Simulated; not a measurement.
# SnS₂: zone-centre modes as displacements

A single layer of SnS₂ with a hexagonal cell, 3.0 Å from its lowest to its highest nuclei, a = 3.701 Å in the plane. Drawn are three of the zone-centre modes. The arrows give direction and relative size of each atom's displacement. Modes computed with PBE by linear response (a plane-wave cutoff of 420 eV and 9 × 9 × 1 k-points).

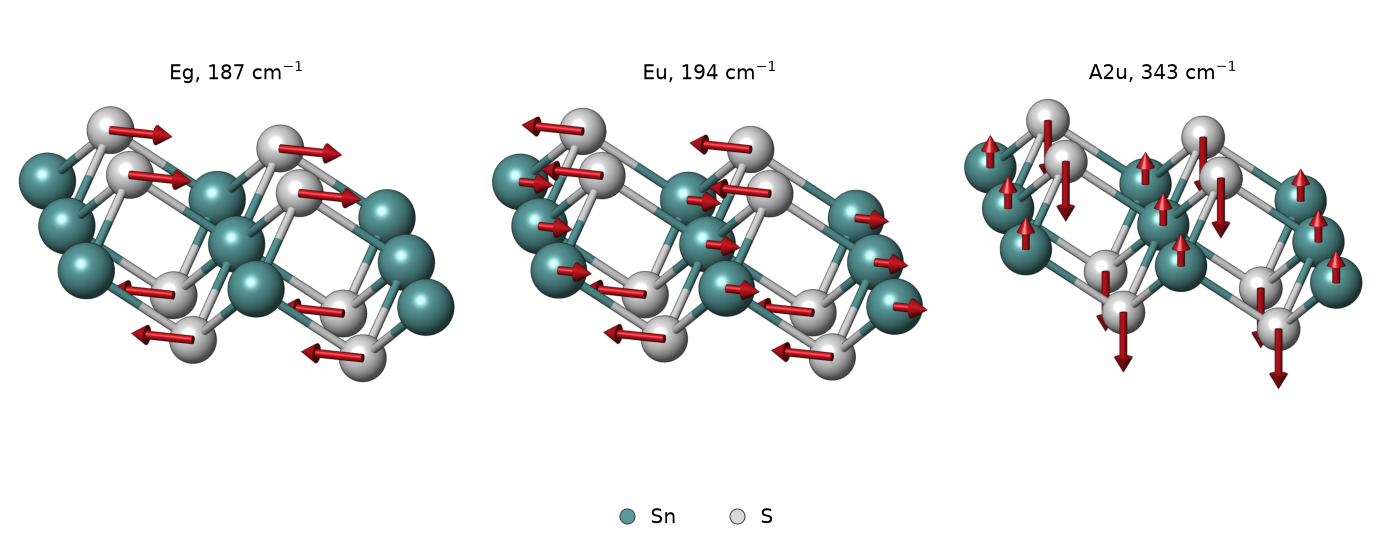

- The Eg mode at 187 cm⁻¹ is twofold, so the motion can also point elsewhere; in it only S atoms move.
- The Eu mode at 194 cm⁻¹ is twofold, so the motion can also point elsewhere; in it S has 65 % of the kinetic energy.
- The A2u mode at 343 cm⁻¹: S has 65 % of the kinetic energy.

Measured cost: 28 s on 4 threads of Arm Neoverse V2, shared host (DFPT phonons, PBE, SnS2, 3 atoms, k-mesh 9×9×1, cutoff 420 eV).
